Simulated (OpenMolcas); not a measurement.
# BH2O (SMILES B[O]), step by step, part 3 of 4

OpenMolcas 26.06.

**5. The energy along one coordinate at SC-NEVPT2(3,3)/ANO-RCC-VDZP (DKH2, pt2 variant SC-NEVPT2) (run 4)**

File step4.input:

```
>>> COPY $CurrDir/step2.RasOrb $Project.RasOrb
>>> ForEach K in (1, 2, 3, 4, 5, 6, 7, 8, 9)
&GATEWAY
Coord=$CurrDir/point$K.xyz
Basis=ANO-RCC-VDZP
Group=NoSym
&SEWARD
&RASSCF
FileOrb=$Project.RasOrb
Spin=2
Nactel=3 0 0
Inactive=6
Ras2=3
OrbListing=Nothing
&CASPT2
SC-NEVPT2
Frozen=2
>>> EndDo
```

Run with:

```console
$ export MOLCAS_MEM=1860
$ pymolcas step4.input > step4.log
```

What it wrote:

```text
--- Start Module: gateway ---

                                              &GATEWAY

                       available to each process: 1.9 GB of memory, 1 thread

++    Symmetry information:
      ---------------------

                    Character Table for C1

                             E
                    a        1  x, y, xy, Rz, z, xz, Ry, yz, Rx, I
--

++    Basis set information:
      ----------------------

      Basis set label: B.ANO-RCC...3S2P1D.

      Electronic valence basis set:
      ------------------
      Associated Effective Charge   5.000000 au
      Associated Actual Charge      5.000000 au
      Nuclear Model: Point charge

      Shell  nPrim  nBasis  Cartesian Spherical Contaminant
         s      14       3        X
         p       9       2        X
         d       5       1                 X

      Basis set label: O.ANO-RCC...3S2P1D.

      Electronic valence basis set:
      ------------------
      Associated Effective Charge   8.000000 au
      Associated Actual Charge      8.000000 au
      Nuclear Model: Point charge

      Shell  nPrim  nBasis  Cartesian Spherical Contaminant
         s      14       3        X
         p       9       2        X
         d       4       1                 X

      Basis set label: H.ANO-RCC...2S1P.

      Electronic valence basis set:
      ------------------
      Associated Effective Charge   1.000000 au
      Associated Actual Charge      1.000000 au
      Nuclear Model: Point charge

      Shell  nPrim  nBasis  Cartesian Spherical Contaminant
         s       8       2        X
         p       4       1        X
--

++    Molecular structure info:
      -------------------------

                    ************************************************
                    **** Cartesian Coordinates / bohr, angstrom ****
                    ************************************************

     Center  Label                x              y              z                     x              y              z
        1      B1               0.192066      -0.081978       0.102359              0.101637      -0.043381       0.054166
        2      O2               1.937536      -0.644019       1.279156              1.025300      -0.340800       0.676900
        3      H3              -1.794981      -1.173106       0.417376             -0.949863      -0.620781       0.220866
        4      H4               0.352693       1.597610      -1.444382              0.186637       0.845419      -0.764334

                    ***************************************
                    *    InterNuclear Distances / bohr    *
                    ***************************************

               1 B1            2 O2            3 H3            4 H4
    1 B1       0.000000
    2 O2       2.178854        0.000000
    3 H3       2.288701        3.867077        0.000000
    4 H4       2.288936        3.867077        3.969322        0.000000

                    *******************************************
                    *    InterNuclear Distances / angstrom    *
                    *******************************************

               1 B1            2 O2            3 H3            4 H4
    1 B1       0.000000
    2 O2       1.153000        0.000000
    3 H3       1.211128        2.046369        0.000000
    4 H4       1.211253        2.046369        2.100475        0.000000

                    **************************************
                    *    Valence Bond Angles / degree    *
                    **************************************
                          Atom centers                 Phi
                      2 O2       1 B1       3 H3       119.88
                      2 O2       1 B1       4 H4       119.87
                      3 H3       1 B1       4 H4       120.25
--

            Nuclear Potential Energy             27.11676369 au

--- Stop Module: gateway /rc=_RC_ALL_IS_WELL_ ---

--- Start Module: seward ---

                                              &SEWARD

                       available to each process: 1.9 GB of memory, 1 thread

               SEWARD will generate:
                  Multipole Moment integrals up to order  2
                  Kinetic Energy integrals
                  Nuclear Attraction integrals (point charge)
                  One-Electron Hamiltonian integrals
                  Velocity integrals
                  Relativistic Douglas-Kroll-Hess integrals:
                    - Parametrization         : EXP
                    - DKH order of Hamiltonian: 2
                    - DKH order of Properties : 0
                         - multipole moment operators
                         - electric potential operators
                         - contact operators
                  Orbital angular momentum around (  1.0907  -0.3713   0.7082 )
                  Velocity quadrupole around (  1.0907  -0.3713   0.7082 )
                  Atomic mean-field integrals
                  Two-Electron Repulsion integrals

                   Integrals are discarded if absolute value <: 1.00E-14
                   Integral cutoff threshold is set to       <: 1.00E-16

            Nuclear Potential Energy             27.11676369 au

      Basis set specifications :
      Symmetry species         a
      Basis functions           38

--- Stop Module: seward /rc=_RC_ALL_IS_WELL_ ---
--- Module seward spent 2 seconds ---

--- Start Module: rasscf ---

                                              &RASSCF

                       available to each process: 1.9 GB of memory, 1 thread

      Header of the ONEINT file:
      --------------------------

      OrdInt status: non-squared

[... 77 lines left out ...]
                                         RASSCF iterations: Energy and convergence statistics
[... 22 lines left out ...]
      conf/sym  111     Coeff  Weight
[... 24 lines left out ...]
      Final state energy(ies):
[... 94 lines left out ...]
      Spin density orbitals for root   1 are written to the SPDORB.1 file
[... 93 lines left out ...]
      Reference energy:        -100.7648339914
[... 16 lines left out ...]
      Total energy:            -100.9972819270
[... 262 lines left out ...]
      Convergence after 11 iterations
[... 16 lines left out ...]
      Natural orbitals and occupation numbers for root  1
[... 23 lines left out ...]
::    RASSCF root number  1 Total energy:   -100.80389219
[... 105 lines left out ...]
 ###    WARNING: User changed nr of frozen orbitals.                         ###
[... 84 lines left out ...]
      Total energy:            -101.0288592242
[... 15 lines left out ...]
      Reference weight:           0.93313
[... 268 lines left out ...]
      Note: transformation to natural orbitals
[... 12 lines left out ...]
      *                                                    Final results                                                     *
[... 20 lines left out ...]
      Von Neumann Entropy (Root   1) =  0.56495
[... 150 lines left out ...]
      Imaginary shift                            0.00
[... 40 lines left out ...]
      Reference weight:           0.93192
[... 27 lines left out ...]
::    SC-NEVPT2 Root  1     Total energy:   -101.02445061
[... 255 lines left out ...]
      printout of CI-coefficients larger than  0.05 for root  1
[... 12 lines left out ...]
++    Final optimization conditions:
[... 46 lines left out ...]
      Dipole Moment (debye):
[... 139 lines left out ...]
 Compute H0 matrices for state    1
[... 29 lines left out ...]
  FINAL SC-NEVPT2 RESULT:
[... 187 lines left out ...]
      Nuclear repulsion energy =   19.17737814
[... 89 lines left out ...]
      energy=    -100.729905
[... 16 lines left out ...]
      RASSCF energy for state  1                   -100.72990501
[... 105 lines left out ...]
      Natural orbitals for root   1 are written to the RASORB.1 file
[... 92 lines left out ...]
  FINAL PC-NEVPT2 RESULT:
[... 15 lines left out ...]
      Reference energy:        -100.7299050143
[... 253 lines left out ...]
                                         RASSCF iterations: Energy and convergence statistics
[... 22 lines left out ...]
      conf/sym  111     Coeff  Weight
[... 26 lines left out ...]
      Final state energy(ies):
[... 97 lines left out ...]
      Spin density orbitals for root   1 are written to the SPDORB.1 file
[... 93 lines left out ...]
      Reference energy:        -100.6804746061
[... 16 lines left out ...]
      Total energy:            -100.8817380504
[... 260 lines left out ...]
      Convergence after 12 iterations
[... 18 lines left out ...]
      Natural orbitals and occupation numbers for root  1
[... 23 lines left out ...]
::    RASSCF root number  1 Total energy:   -100.64641833
[... 104 lines left out ...]
 ###    WARNING: User changed nr of frozen orbitals.                         ###
[... 84 lines left out ...]
      Total energy:            -100.8359590775
[... 15 lines left out ...]
      Reference weight:           0.93887
[... 266 lines left out ...]
      Note: transformation to natural orbitals
[... 14 lines left out ...]
      *                                                    Final results                                                     *
[... 20 lines left out ...]
      Von Neumann Entropy (Root   1) =  1.43390
[... 149 lines left out ...]
      Imaginary shift                            0.00
[... 40 lines left out ...]
      Reference weight:           0.94242
[... 27 lines left out ...]
::    SC-NEVPT2 Root  1     Total energy:   -100.81087951
[... 255 lines left out ...]
      printout of CI-coefficients larger than  0.05 for root  1
[... 14 lines left out ...]
++    Final optimization conditions:
[... 46 lines left out ...]
      Dipole Moment (debye):
[... 2 lines left out ...]
      Quadrupole Moment (debye*angstrom):
      Origin of the operator (angstrom)=   -0.3904    0.1151   -0.2776
                  XX= -1.2705E+01              XY= -2.9107E-01              XZ=  2.4815E-01              YY= -1.2939E+01
                  YZ=  1.9576E-01              ZZ= -1.2719E+01
      In traceless form (debye*angstrom)
                  XX=  1.2416E-01              XY= -4.3660E-01              XZ=  3.7223E-01              YY= -2.2717E-01
                  YZ=  2.9364E-01              ZZ=  1.0301E-01
--

      Mulliken spin population analysis for root number:  1
      ---------------------------------------------------

++    Molecular charges:
      ------------------

      Mulliken spin population per centre
      ---------------------------

                B1      O2      H3      H4
      Total   -0.3203  1.3322 -0.0059 -0.0059

      Total electronic spin=    1.000000
--

      LoProp population analysis for root number:  1
      -----------------------------------------------

++    LoProp analysis:
      ----------------

++    Static properties:
      ------------------

      LoProp Charges per center

                   B1       O2       H3       H4
      Nuclear      5.0000   8.0000   1.0000   1.0000
      Electronic  -4.9987  -8.0044  -0.9985  -0.9985

      Total        0.0013  -0.0044   0.0015   0.0015
--

      Natural Bond Order analysis for root number:  1

++    Natural Bond Order analysis
      ---------------------------
      Based on LoProp computed density
      -------------------------------------------------------------------------------------
      Atom A       Atom B       Bond Order
      -------------------------------------------------------------------------------------
      NBO located      0.995 non-bonded electrons on atom B1
      NBO located      1.000 non-bonded electrons on atom O2
      NBO located      1.000 non-bonded electrons on atom O2
      The remaining    5.339 electrons are to be considered as diffuse
--

--

      Average orbitals are written to the RASORB file
      Natural orbitals for root   1 are written to the RASORB.1 file
      Spin density orbitals for root   1 are written to the SPDORB.1 file

--- Stop Module: rasscf /rc=_RC_ALL_IS_WELL_ ---
--- Module rasscf spent 1 second ---

--- Start Module: caspt2 ---

                                              &CASPT2

                       available to each process: 1.9 GB of memory, 1 thread

 ###############################################################################
 ###    WARNING: User changed nr of frozen orbitals.                         ###
 ###############################################################################

++    Wave function specifications:
      -----------------------------

      Number of closed shell electrons           8
      Number of electrons in active shells       3
      Max number of holes in RAS1 space          0
      Max number of electrons in RAS3 space      0
      Number of inactive orbitals                4
      Number of active orbitals                  3
      Number of secondary orbitals              29
      Spin quantum number                      0.5
      State symmetry                             1
      Number of CSFs                             8
      Number of CASSCF root(s) available         1
      NEVPT2 state passed to geometry opt.       1
      A file JOBMIX will be created
      This is a CASSCF or RASSCF reference function
--

++    Orbital specifications:
      -----------------------

      Symmetry species                           1
                                                 a
      Frozen orbitals                            2
      Inactive orbitals                          4
      Active orbitals                            3
      Secondary orbitals                        29
      Deleted orbitals                           0
      Number of basis functions                 38
--

++    NEVPT2 specifications:
      ----------------------

      Type of calculation                        SS-NEVPT2
      Internal contraction for energies          partially and strongly contracted
                                                 (PC-NEVPT2 and SC-NEVPT2)
      Denominator threshold for SC-NEVPT2        1.00E-09
      Fock operator                              state-specific
      0th-order Hamiltonian                      DYALL
      IPEA shift                                 0.00
      Real shift                                 0.00
      Imaginary shift                            0.00
      The input orbitals will be transformed to quasi-canonical
--

--------------------------------------------------------------------------------
 Estimated memory requirements:
  POLY3 :                   250248
  RHS:                      263038
  SIGMA :                   270880
  PRPCTL:                        0
 Available workspace:    232489796

++ NEVPT2 computation for group   1

********************************************************************************
 Multi-State initialization phase begins for group   1
--------------------------------------------------------------------------------
********************************************************************************
 Compute H0 matrices for state    1
--------------------------------------------------------------------------------
--------------------------------------------------------------------------------
 H0 matrices have been computed.

********************************************************************************
  NEVPT2 EQUATION SOLUTION
--------------------------------------------------------------------------------

  Total nr of NEVPT2 parameters:
   Before reduction:       25155
   After  reduction:       22994

 Variance of |WF0>:       0.6113502248
-----------------------------------------------------------------------------------------------------------------------------

  FINAL PC-NEVPT2 RESULT:

      Reference energy:        -100.6268307298
      E2 (Non-variational):      -0.1768152141
      E2 (Variational):          -0.1768152141
      Total energy:            -100.8036459439
      Residual norm:              0.0000000000
      Reference weight:           0.94375

      Contributions to the PC-NEVPT2 correlation energy
      Active & Virtual Only:         -0.0051454585
      One Inactive Excited:          -0.0771361598
      Two Inactive Excited:          -0.0945335958

  FINAL SC-NEVPT2 RESULT:

      Reference energy:        -100.6268307298
      E2 (Non-variational):      -0.1767681451
      E2 (Variational):          -0.1767681451
      Total energy:            -100.8035988749
      Residual norm:              0.0000000000
      Reference weight:           0.94384

      Contributions to the SC-NEVPT2 correlation energy
      Active & Virtual only:         -0.0051362619
      One Inactive Excited:          -0.0770983605
      Two Inactive Excited:          -0.0945335227

   (Skip denominator check etc. with SC-NEVPT2 wavefunction)

   (Skipping property calculation,
    use PROP keyword to activate)
--

  Total SC-NEVPT2 energies:
::    SC-NEVPT2 Root  1     Total energy:   -100.80359887

  A NEW JOBIPH FILE NAMED 'JOBMIX' IS PREPARED.
********************************************************************************
--- Stop Module: caspt2 /rc=_RC_ALL_IS_WELL_ ---

>>> END FOREACH

.##################.
.# Happy landing! #.
.##################.

    Timing: Wall=38.94 User=29.85 System=8.09
```

It took 40 s on 1 thread of AMD EPYC 7R43 (Zen 3), shared host; peak memory 0.38 GiB.

The scan, from its lowest point:

```tsv
O2–B1 (Å)	energy (kJ/mol)
1.153	79.6
1.281	0.0
1.409	8.3
1.602	89.3
1.858	228.5
2.178	382.9
2.562	504.5
3.075	569.0
3.844	588.1
```

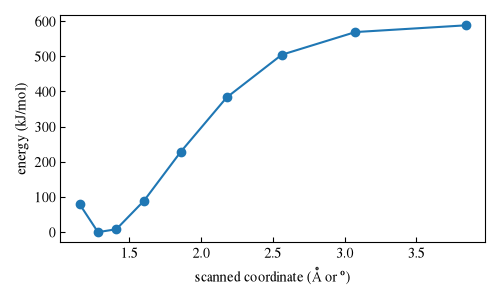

Energy along the scan.

(Part 3 of 4 ends here.)
